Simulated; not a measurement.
# Molecular dynamics of CH₆BClO (part 1 of 3)

CH₆BClO, computed with RKS B3LYP-D4/6-31G*.

It belongs to a series of runs on one base structure; here: dynamics from the highest image of the converged band. Figures and captions count atoms from 1; the log counts them from 0 in places.

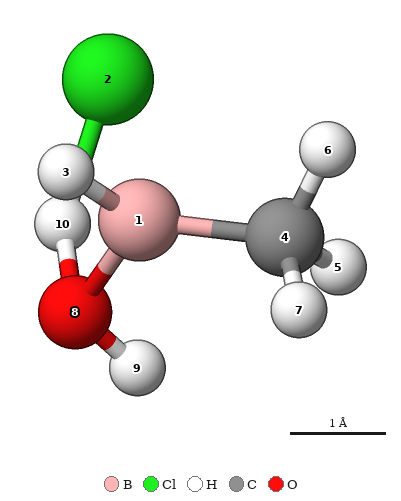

The starting structure (ball-and-stick view, seen at a tilt; atoms are numbered from 1 in the order of the input). Bond lengths as drawn: B–C 1.56 Å, B–H 1.18 Å, B–O 1.51 Å, Cl–H 1.61 Å, C–H 1.09 to 1.10 Å and H–O 0.98 to 1.20 Å.

### The input
```yaml
crystal:
  periodic: [false, false, false]
  atoms:
    - { symbol: B, position_ang: [-0.003527, -0.329703, -0.144729] }
    - { symbol: Cl, position_ang: [-0.146299, 0.070513, 2.222983] }
    - { symbol: H, position_ang: [1.020003, 0.234878, -0.337557] }
    - { symbol: C, position_ang: [-1.374864, 0.003711, -0.811453] }
    - { symbol: H, position_ang: [-2.230227, -0.507698, -0.352145] }
    - { symbol: H, position_ang: [-1.573708, 1.079642, -0.786235] }
    - { symbol: H, position_ang: [-1.34053, -0.286131, -1.873466] }
    - { symbol: O, position_ang: [0.221023, -1.741078, 0.328818] }
    - { symbol: H, position_ang: [-0.596475, -2.266157, 0.243955] }
    - { symbol: H, position_ang: [0.199504, -1.287579, 1.439829] }
basis:
  gaussian: { orbitals: "6-31G*" }
hamiltonian:
  xc: b3lyp
  dispersion: d4
md:
  timestep: 0.5
  n_steps: 200
  ensemble: nve
  temperature: 300.0
  initial_velocities: maxwell_boltzmann
  seed: 8340
```

Launch command:
```bash
dft run input.yaml --threads 1 --pin off --max-ram 2048MiB --backend cpu --events-out ev --progress --plain --runs-dir out
```

### What the program printed
```
Engine: dft, x86_64-unknown-linux-gnu
Functional definition: B3LYP
  parameter a0 = 0.2
  parameter ax = 0.72
  parameter ac = 0.81
  exchange = (1 - a0 - ax)*slater_x + ax*b88_x + a0*exact_x
  correlation = (1 - ac)*vwn_rpa_c + ac*lyp_c
855 factors; integrals over basis functions are off by at most 5.8e-4 eV
mean field evaluation 1: about -16375.8438 eV, gradient 5.2e1 eV
mean field evaluation 2: about -16373.4196 eV, gradient 6.3e1 eV
mean field evaluation 4: about -16381.3793 eV, gradient 1.8e0 eV
mean field evaluation 8: about -16381.3967 eV, gradient 9.2e-2 eV
mean field -16381.39676834 eV, -602.0052275271 hartree, gradient 3.9e-5 eV, S^2 0.000000; 0 other end points of the search recorded, 0 dependent functions left out
the calculation of the forces begins
reference -16381.39697622 eV, -602.0052351663 hartree; 21, 21 occupied and 55, 55 virtual orbitals, 855 factors
md step     0: t =     0.00 fs  T =   300.0 K  F+E_penalty+E_count = -16381.66587586 eV  E_kin = 0.310224 eV  conserved = -16381.35565187 eV  (25 SCF iters)
these checks for a lower state are left out or cut short: starts, cluster_reference, orbital_swaps, neighbouring_geometries, increment
855 factors; integrals over basis functions are off by at most 5.7e-4 eV
mean field evaluation 16: about -16381.3772 eV, gradient 9.9e-1 eV
mean field -16381.39054510 eV, -602.0049988273 hartree, gradient 8.9e-5 eV, S^2 0.000000; 0 other end points of the search recorded, 0 dependent functions left out
the calculation of the forces begins
reference -16381.39075268 eV, -602.0050064555 hartree; 21, 21 occupied and 55, 55 virtual orbitals, 855 factors
md step     1: t =     0.50 fs  T =   294.2 K  F+E_penalty+E_count = -16381.65974658 eV  E_kin = 0.304195 eV  conserved = -16381.35555108 eV  (25 SCF iters, 3 dispersion substeps)
[... from here on the SCF iterations and repeated set-up lines of each step are left out, up to the last step ...]
md step     2: t =     1.00 fs  T =   278.5 K  F+E_penalty+E_count = -16381.64319294 eV  E_kin = 0.287964 eV  conserved = -16381.35522932 eV  (28 SCF iters, 3 dispersion substeps)
md step     3: t =     1.50 fs  T =   257.7 K  F+E_penalty+E_count = -16381.62126369 eV  E_kin = 0.266436 eV  conserved = -16381.35482788 eV  (28 SCF iters, 3 dispersion substeps)
md step     4: t =     2.00 fs  T =   237.5 K  F+E_penalty+E_count = -16381.60016072 eV  E_kin = 0.245605 eV  conserved = -16381.35455587 eV  (28 SCF iters, 3 dispersion substeps)
md step     5: t =     2.50 fs  T =   222.0 K  F+E_penalty+E_count = -16381.58409245 eV  E_kin = 0.229546 eV  conserved = -16381.35454599 eV  (29 SCF iters, 3 dispersion substeps)
md step     6: t =     3.00 fs  T =   211.3 K  F+E_penalty+E_count = -16381.57328851 eV  E_kin = 0.218533 eV  conserved = -16381.35475534 eV  (29 SCF iters, 3 dispersion substeps)
md step     7: t =     3.50 fs  T =   202.7 K  F+E_penalty+E_count = -16381.56460720 eV  E_kin = 0.209595 eV  conserved = -16381.35501172 eV  (28 SCF iters, 3 dispersion substeps)
md step     8: t =     4.00 fs  T =   192.4 K  F+E_penalty+E_count = -16381.55408077 eV  E_kin = 0.198928 eV  conserved = -16381.35515248 eV  (28 SCF iters, 3 dispersion substeps)
md step     9: t =     4.50 fs  T =   178.2 K  F+E_penalty+E_count = -16381.53940746 eV  E_kin = 0.184291 eV  conserved = -16381.35511671 eV  (25 SCF iters, 3 dispersion substeps)
md step    10: t =     5.00 fs  T =   160.6 K  F+E_penalty+E_count = -16381.52097873 eV  E_kin = 0.166038 eV  conserved = -16381.35494094 eV  (28 SCF iters, 3 dispersion substeps)
md step    11: t =     5.50 fs  T =   141.9 K  F+E_penalty+E_count = -16381.50140879 eV  E_kin = 0.146703 eV  conserved = -16381.35470624 eV  (29 SCF iters, 3 dispersion substeps)
md step    12: t =     6.00 fs  T =   125.5 K  F+E_penalty+E_count = -16381.48430848 eV  E_kin = 0.129815 eV  conserved = -16381.35449383 eV  (23 SCF iters, 3 dispersion substeps)
md step    13: t =     6.50 fs  T =   114.7 K  F+E_penalty+E_count = -16381.47299580 eV  E_kin = 0.118631 eV  conserved = -16381.35436465 eV  (23 SCF iters, 3 dispersion substeps)
md step    14: t =     7.00 fs  T =   111.3 K  F+E_penalty+E_count = -16381.46949276 eV  E_kin = 0.115136 eV  conserved = -16381.35435640 eV  (23 SCF iters, 3 dispersion substeps)
md step    15: t =     7.50 fs  T =   115.5 K  F+E_penalty+E_count = -16381.47391570 eV  E_kin = 0.119437 eV  conserved = -16381.35447843 eV  (23 SCF iters, 3 dispersion substeps)
md step    16: t =     8.00 fs  T =   125.4 K  F+E_penalty+E_count = -16381.48433652 eV  E_kin = 0.129631 eV  conserved = -16381.35470589 eV  (29 SCF iters, 3 dispersion substeps)
md step    17: t =     8.50 fs  T =   137.6 K  F+E_penalty+E_count = -16381.49721816 eV  E_kin = 0.142246 eV  conserved = -16381.35497197 eV  (29 SCF iters, 3 dispersion substeps)
md step    18: t =     9.00 fs  T =   148.3 K  F+E_penalty+E_count = -16381.50850095 eV  E_kin = 0.153325 eV  conserved = -16381.35517602 eV  (26 SCF iters, 3 dispersion substeps)
md step    19: t =     9.50 fs  T =   154.7 K  F+E_penalty+E_count = -16381.51517139 eV  E_kin = 0.159951 eV  conserved = -16381.35522074 eV  (29 SCF iters, 3 dispersion substeps)
md step    20: t =    10.00 fs  T =   156.3 K  F+E_penalty+E_count = -16381.51670499 eV  E_kin = 0.161628 eV  conserved = -16381.35507678 eV  (29 SCF iters, 3 dispersion substeps)
md step    21: t =    10.50 fs  T =   155.3 K  F+E_penalty+E_count = -16381.51541910 eV  E_kin = 0.160586 eV  conserved = -16381.35483309 eV  (29 SCF iters, 3 dispersion substeps)
md step    22: t =    11.00 fs  T =   155.1 K  F+E_penalty+E_count = -16381.51507137 eV  E_kin = 0.160411 eV  conserved = -16381.35466051 eV  (29 SCF iters, 3 dispersion substeps)
md step    23: t =    11.50 fs  T =   158.2 K  F+E_penalty+E_count = -16381.51829422 eV  E_kin = 0.163607 eV  conserved = -16381.35468732 eV  (29 SCF iters, 3 dispersion substeps)
md step    24: t =    12.00 fs  T =   164.2 K  F+E_penalty+E_count = -16381.52470880 eV  E_kin = 0.169820 eV  conserved = -16381.35488914 eV  (29 SCF iters, 3 dispersion substeps)
md step    25: t =    12.50 fs  T =   170.4 K  F+E_penalty+E_count = -16381.53127638 eV  E_kin = 0.176161 eV  conserved = -16381.35511525 eV  (29 SCF iters, 3 dispersion substeps)
md step    26: t =    13.00 fs  T =   173.4 K  F+E_penalty+E_count = -16381.53452222 eV  E_kin = 0.179304 eV  conserved = -16381.35521774 eV  (29 SCF iters, 3 dispersion substeps)
md step    27: t =    13.50 fs  T =   171.8 K  F+E_penalty+E_count = -16381.53278077 eV  E_kin = 0.177632 eV  conserved = -16381.35514893 eV  (29 SCF iters, 3 dispersion substeps)
md step    28: t =    14.00 fs  T =   166.4 K  F+E_penalty+E_count = -16381.52700265 eV  E_kin = 0.172044 eV  conserved = -16381.35495888 eV  (29 SCF iters, 3 dispersion substeps)
md step    29: t =    14.50 fs  T =   159.9 K  F+E_penalty+E_count = -16381.52007224 eV  E_kin = 0.165335 eV  conserved = -16381.35473676 eV  (28 SCF iters, 3 dispersion substeps)
md step    30: t =    15.00 fs  T =   155.6 K  F+E_penalty+E_count = -16381.51546075 eV  E_kin = 0.160901 eV  conserved = -16381.35456022 eV  (28 SCF iters, 3 dispersion substeps)
md step    31: t =    15.50 fs  T =   156.2 K  F+E_penalty+E_count = -16381.51599433 eV  E_kin = 0.161518 eV  conserved = -16381.35447599 eV  (29 SCF iters, 3 dispersion substeps)
md step    32: t =    16.00 fs  T =   163.0 K  F+E_penalty+E_count = -16381.52307964 eV  E_kin = 0.168578 eV  conserved = -16381.35450131 eV  (29 SCF iters, 3 dispersion substeps)
md step    33: t =    16.50 fs  T =   175.8 K  F+E_penalty+E_count = -16381.53640431 eV  E_kin = 0.181774 eV  conserved = -16381.35463006 eV  (29 SCF iters, 3 dispersion substeps)
md step    34: t =    17.00 fs  T =   192.6 K  F+E_penalty+E_count = -16381.55404640 eV  E_kin = 0.199215 eV  conserved = -16381.35483113 eV  (29 SCF iters, 3 dispersion substeps)
md step    35: t =    17.50 fs  T =   210.8 K  F+E_penalty+E_count = -16381.57300024 eV  E_kin = 0.217956 eV  conserved = -16381.35504393 eV  (29 SCF iters, 3 dispersion substeps)
md step    36: t =    18.00 fs  T =   227.2 K  F+E_penalty+E_count = -16381.59016324 eV  E_kin = 0.234982 eV  conserved = -16381.35518125 eV  (26 SCF iters, 3 dispersion substeps)
md step    37: t =    18.50 fs  T =   240.3 K  F+E_penalty+E_count = -16381.60368750 eV  E_kin = 0.248528 eV  conserved = -16381.35515930 eV  (29 SCF iters, 3 dispersion substeps)
md step    38: t =    19.00 fs  T =   250.7 K  F+E_penalty+E_count = -16381.61419857 eV  E_kin = 0.259240 eV  conserved = -16381.35495889 eV  (28 SCF iters, 3 dispersion substeps)
md step    39: t =    19.50 fs  T =   261.4 K  F+E_penalty+E_count = -16381.62496387 eV  E_kin = 0.270282 eV  conserved = -16381.35468155 eV  (29 SCF iters, 3 dispersion substeps)
md step    40: t =    20.00 fs  T =   276.3 K  F+E_penalty+E_count = -16381.64026526 eV  E_kin = 0.285743 eV  conserved = -16381.35452248 eV  (29 SCF iters, 3 dispersion substeps)
md step    41: t =    20.50 fs  T =   297.7 K  F+E_penalty+E_count = -16381.66246163 eV  E_kin = 0.307824 eV  conserved = -16381.35463754 eV  (28 SCF iters, 3 dispersion substeps)
md step    42: t =    21.00 fs  T =   323.7 K  F+E_penalty+E_count = -16381.68971600 eV  E_kin = 0.334709 eV  conserved = -16381.35500701 eV  (28 SCF iters, 3 dispersion substeps)
md step    43: t =    21.50 fs  T =   349.0 K  F+E_penalty+E_count = -16381.71632385 eV  E_kin = 0.360882 eV  conserved = -16381.35544143 eV  (28 SCF iters, 3 dispersion substeps)
md step    44: t =    22.00 fs  T =   367.3 K  F+E_penalty+E_count = -16381.73554769 eV  E_kin = 0.379823 eV  conserved = -16381.35572466 eV  (28 SCF iters, 3 dispersion substeps)
md step    45: t =    22.50 fs  T =   374.4 K  F+E_penalty+E_count = -16381.74290286 eV  E_kin = 0.387155 eV  conserved = -16381.35574793 eV  (28 SCF iters, 3 dispersion substeps)
md step    46: t =    23.00 fs  T =   369.8 K  F+E_penalty+E_count = -16381.73789592 eV  E_kin = 0.382359 eV  conserved = -16381.35553710 eV  (28 SCF iters, 3 dispersion substeps)
md step    47: t =    23.50 fs  T =   356.4 K  F+E_penalty+E_count = -16381.72372096 eV  E_kin = 0.368522 eV  conserved = -16381.35519919 eV  (28 SCF iters, 3 dispersion substeps)
md step    48: t =    24.00 fs  T =   339.2 K  F+E_penalty+E_count = -16381.70564988 eV  E_kin = 0.350794 eV  conserved = -16381.35485611 eV  (28 SCF iters, 3 dispersion substeps)
md step    49: t =    24.50 fs  T =   323.5 K  F+E_penalty+E_count = -16381.68911271 eV  E_kin = 0.334508 eV  conserved = -16381.35460503 eV  (29 SCF iters, 3 dispersion substeps)
md step    50: t =    25.00 fs  T =   313.0 K  F+E_penalty+E_count = -16381.67812712 eV  E_kin = 0.323624 eV  conserved = -16381.35450278 eV  (29 SCF iters, 3 dispersion substeps)
md step    51: t =    25.50 fs  T =   309.3 K  F+E_penalty+E_count = -16381.67435780 eV  E_kin = 0.319793 eV  conserved = -16381.35456517 eV  (29 SCF iters, 3 dispersion substeps)
md step    52: t =    26.00 fs  T =   311.5 K  F+E_penalty+E_count = -16381.67686378 eV  E_kin = 0.322098 eV  conserved = -16381.35476585 eV  (28 SCF iters, 3 dispersion substeps)
md step    53: t =    26.50 fs  T =   316.7 K  F+E_penalty+E_count = -16381.68254439 eV  E_kin = 0.327509 eV  conserved = -16381.35503583 eV  (28 SCF iters, 3 dispersion substeps)
md step    54: t =    27.00 fs  T =   321.1 K  F+E_penalty+E_count = -16381.68727708 eV  E_kin = 0.332009 eV  conserved = -16381.35526797 eV  (28 SCF iters, 3 dispersion substeps)
md step    55: t =    27.50 fs  T =   321.3 K  F+E_penalty+E_count = -16381.68762943 eV  E_kin = 0.332287 eV  conserved = -16381.35534243 eV  (27 SCF iters, 3 dispersion substeps)
md step    56: t =    28.00 fs  T =   316.7 K  F+E_penalty+E_count = -16381.68269873 eV  E_kin = 0.327516 eV  conserved = -16381.35518321 eV  (28 SCF iters, 3 dispersion substeps)
md step    57: t =    28.50 fs  T =   309.8 K  F+E_penalty+E_count = -16381.67518839 eV  E_kin = 0.320361 eV  conserved = -16381.35482750 eV  (29 SCF iters, 3 dispersion substeps)
md step    58: t =    29.00 fs  T =   305.9 K  F+E_penalty+E_count = -16381.67073114 eV  E_kin = 0.316288 eV  conserved = -16381.35444287 eV  (28 SCF iters, 3 dispersion substeps)
md step    59: t =    29.50 fs  T =   310.5 K  F+E_penalty+E_count = -16381.67528915 eV  E_kin = 0.321047 eV  conserved = -16381.35424219 eV  (28 SCF iters, 3 dispersion substeps)
md step    60: t =    30.00 fs  T =   326.5 K  F+E_penalty+E_count = -16381.69193912 eV  E_kin = 0.337596 eV  conserved = -16381.35434278 eV  (28 SCF iters, 3 dispersion substeps)
md step    61: t =    30.50 fs  T =   352.4 K  F+E_penalty+E_count = -16381.71910789 eV  E_kin = 0.364417 eV  conserved = -16381.35469137 eV  (28 SCF iters, 3 dispersion substeps)
md step    62: t =    31.00 fs  T =   383.2 K  F+E_penalty+E_count = -16381.75136774 eV  E_kin = 0.396256 eV  conserved = -16381.35511144 eV  (28 SCF iters, 3 dispersion substeps)
md step    63: t =    31.50 fs  T =   412.6 K  F+E_penalty+E_count = -16381.78212391 eV  E_kin = 0.426710 eV  conserved = -16381.35541346 eV  (28 SCF iters, 3 dispersion substeps)
md step    64: t =    32.00 fs  T =   436.2 K  F+E_penalty+E_count = -16381.80654649 eV  E_kin = 0.451060 eV  conserved = -16381.35548685 eV  (28 SCF iters, 3 dispersion substeps)
md step    65: t =    32.50 fs  T =   452.6 K  F+E_penalty+E_count = -16381.82333359 eV  E_kin = 0.468002 eV  conserved = -16381.35533179 eV  (28 SCF iters, 3 dispersion substeps)
md step    66: t =    33.00 fs  T =   463.9 K  F+E_penalty+E_count = -16381.83476909 eV  E_kin = 0.479733 eV  conserved = -16381.35503620 eV  (28 SCF iters, 3 dispersion substeps)
md step    67: t =    33.50 fs  T =   474.5 K  F+E_penalty+E_count = -16381.84538897 eV  E_kin = 0.490663 eV  conserved = -16381.35472647 eV  (28 SCF iters, 3 dispersion substeps)
md step    68: t =    34.00 fs  T =   488.8 K  F+E_penalty+E_count = -16381.86001713 eV  E_kin = 0.505500 eV  conserved = -16381.35451751 eV  (28 SCF iters, 3 dispersion substeps)
md step    69: t =    34.50 fs  T =   510.1 K  F+E_penalty+E_count = -16381.88193823 eV  E_kin = 0.527455 eV  conserved = -16381.35448323 eV  (28 SCF iters, 3 dispersion substeps)
md step    70: t =    35.00 fs  T =   538.7 K  F+E_penalty+E_count = -16381.91171954 eV  E_kin = 0.557080 eV  conserved = -16381.35463963 eV  (29 SCF iters, 3 dispersion substeps)
md step    71: t =    35.50 fs  T =   572.5 K  F+E_penalty+E_count = -16381.94696191 eV  E_kin = 0.592022 eV  conserved = -16381.35493947 eV  (29 SCF iters, 3 dispersion substeps)
md step    72: t =    36.00 fs  T =   607.1 K  F+E_penalty+E_count = -16381.98307467 eV  E_kin = 0.627798 eV  conserved = -16381.35527686 eV  (29 SCF iters, 3 dispersion substeps)
md step    73: t =    36.50 fs  T =   637.7 K  F+E_penalty+E_count = -16382.01496118 eV  E_kin = 0.659445 eV  conserved = -16381.35551617 eV  (28 SCF iters, 3 dispersion substeps)
md step    74: t =    37.00 fs  T =   661.1 K  F+E_penalty+E_count = -16382.03912923 eV  E_kin = 0.683581 eV  conserved = -16381.35554797 eV  (27 SCF iters, 3 dispersion substeps)
md step    75: t =    37.50 fs  T =   676.9 K  F+E_penalty+E_count = -16382.05532915 eV  E_kin = 0.699972 eV  conserved = -16381.35535682 eV  (26 SCF iters, 3 dispersion substeps)
md step    76: t =    38.00 fs  T =   688.2 K  F+E_penalty+E_count = -16382.06673628 eV  E_kin = 0.711693 eV  conserved = -16381.35504355 eV  (28 SCF iters, 3 dispersion substeps)
md step    77: t =    38.50 fs  T =   699.8 K  F+E_penalty+E_count = -16382.07837433 eV  E_kin = 0.723601 eV  conserved = -16381.35477284 eV  (28 SCF iters, 3 dispersion substeps)
md step    78: t =    39.00 fs  T =   715.5 K  F+E_penalty+E_count = -16382.09457537 eV  E_kin = 0.739892 eV  conserved = -16381.35468350 eV  (28 SCF iters, 3 dispersion substeps)
md step    79: t =    39.50 fs  T =   736.9 K  F+E_penalty+E_count = -16382.11682823 eV  E_kin = 0.762003 eV  conserved = -16381.35482476 eV  (28 SCF iters, 3 dispersion substeps)
md step    80: t =    40.00 fs  T =   761.9 K  F+E_penalty+E_count = -16382.14299989 eV  E_kin = 0.787859 eV  conserved = -16381.35514109 eV  (28 SCF iters, 3 dispersion substeps)
md step    81: t =    40.50 fs  T =   785.9 K  F+E_penalty+E_count = -16382.16820707 eV  E_kin = 0.812714 eV  conserved = -16381.35549350 eV  (26 SCF iters, 3 dispersion substeps)
md step    82: t =    41.00 fs  T =   803.8 K  F+E_penalty+E_count = -16382.18696626 eV  E_kin = 0.831238 eV  conserved = -16381.35572858 eV  (27 SCF iters, 3 dispersion substeps)
md step    83: t =    41.50 fs  T =   812.1 K  F+E_penalty+E_count = -16382.19556096 eV  E_kin = 0.839799 eV  conserved = -16381.35576233 eV  (25 SCF iters, 3 dispersion substeps)
md step    84: t =    42.00 fs  T =   810.1 K  F+E_penalty+E_count = -16382.19337020 eV  E_kin = 0.837755 eV  conserved = -16381.35561563 eV  (25 SCF iters, 3 dispersion substeps)
md step    85: t =    42.50 fs  T =   800.0 K  F+E_penalty+E_count = -16382.18260504 eV  E_kin = 0.827221 eV  conserved = -16381.35538378 eV  (25 SCF iters, 3 dispersion substeps)
md step    86: t =    43.00 fs  T =   785.0 K  F+E_penalty+E_count = -16382.16687909 eV  E_kin = 0.811702 eV  conserved = -16381.35517714 eV  (25 SCF iters, 3 dispersion substeps)
md step    87: t =    43.50 fs  T =   768.2 K  F+E_penalty+E_count = -16382.14948504 eV  E_kin = 0.794406 eV  conserved = -16381.35507856 eV  (25 SCF iters, 3 dispersion substeps)
md step    88: t =    44.00 fs  T =   751.3 K  F+E_penalty+E_count = -16382.13207553 eV  E_kin = 0.776954 eV  conserved = -16381.35512133 eV  (27 SCF iters, 3 dispersion substeps)
md step    89: t =    44.50 fs  T =   733.8 K  F+E_penalty+E_count = -16382.11411134 eV  E_kin = 0.758825 eV  conserved = -16381.35528634 eV  (27 SCF iters, 3 dispersion substeps)
md step    90: t =    45.00 fs  T =   713.4 K  F+E_penalty+E_count = -16382.09317195 eV  E_kin = 0.737667 eV  conserved = -16381.35550458 eV  (27 SCF iters, 3 dispersion substeps)
md step    91: t =    45.50 fs  T =   687.0 K  F+E_penalty+E_count = -16382.06606049 eV  E_kin = 0.710386 eV  conserved = -16381.35567431 eV  (27 SCF iters, 3 dispersion substeps)
md step    92: t =    46.00 fs  T =   652.5 K  F+E_penalty+E_count = -16382.03039936 eV  E_kin = 0.674701 eV  conserved = -16381.35569844 eV  (27 SCF iters, 3 dispersion substeps)
md step    93: t =    46.50 fs  T =   609.8 K  F+E_penalty+E_count = -16381.98611360 eV  E_kin = 0.630579 eV  conserved = -16381.35553421 eV  (27 SCF iters, 3 dispersion substeps)
md step    94: t =    47.00 fs  T =   561.7 K  F+E_penalty+E_count = -16381.93604771 eV  E_kin = 0.580823 eV  conserved = -16381.35522467 eV  (28 SCF iters, 3 dispersion substeps)
md step    95: t =    47.50 fs  T =   512.9 K  F+E_penalty+E_count = -16381.88525986 eV  E_kin = 0.530377 eV  conserved = -16381.35488331 eV  (26 SCF iters, 3 dispersion substeps)
md step    96: t =    48.00 fs  T =   468.6 K  F+E_penalty+E_count = -16381.83923234 eV  E_kin = 0.484590 eV  conserved = -16381.35464274 eV  (28 SCF iters, 3 dispersion substeps)
md step    97: t =    48.50 fs  T =   432.5 K  F+E_penalty+E_count = -16381.80180201 eV  E_kin = 0.447208 eV  conserved = -16381.35459419 eV  (28 SCF iters, 3 dispersion substeps)
md step    98: t =    49.00 fs  T =   405.2 K  F+E_penalty+E_count = -16381.77376054 eV  E_kin = 0.419023 eV  conserved = -16381.35473795 eV  (28 SCF iters, 3 dispersion substeps)
md step    99: t =    49.50 fs  T =   384.8 K  F+E_penalty+E_count = -16381.75289543 eV  E_kin = 0.397929 eV  conserved = -16381.35496622 eV  (28 SCF iters, 3 dispersion substeps)
md step   100: t =    50.00 fs  T =   368.0 K  F+E_penalty+E_count = -16381.73566019 eV  E_kin = 0.380539 eV  conserved = -16381.35512164 eV  (28 SCF iters, 3 dispersion substeps)
md step   101: t =    50.50 fs  T =   352.5 K  F+E_penalty+E_count = -16381.71957479 eV  E_kin = 0.364474 eV  conserved = -16381.35510090 eV  (28 SCF iters, 3 dispersion substeps)
```

Run time: the B3LYP-D4/6-31G* dynamics run behind this (10 atoms in its input) took 6.2 min of wall time on one thread of Intel Xeon 6975P-C (Granite Rapids), with a peak memory of 0.16 GiB. The host was shared, so the time is rough. The program was a development build.
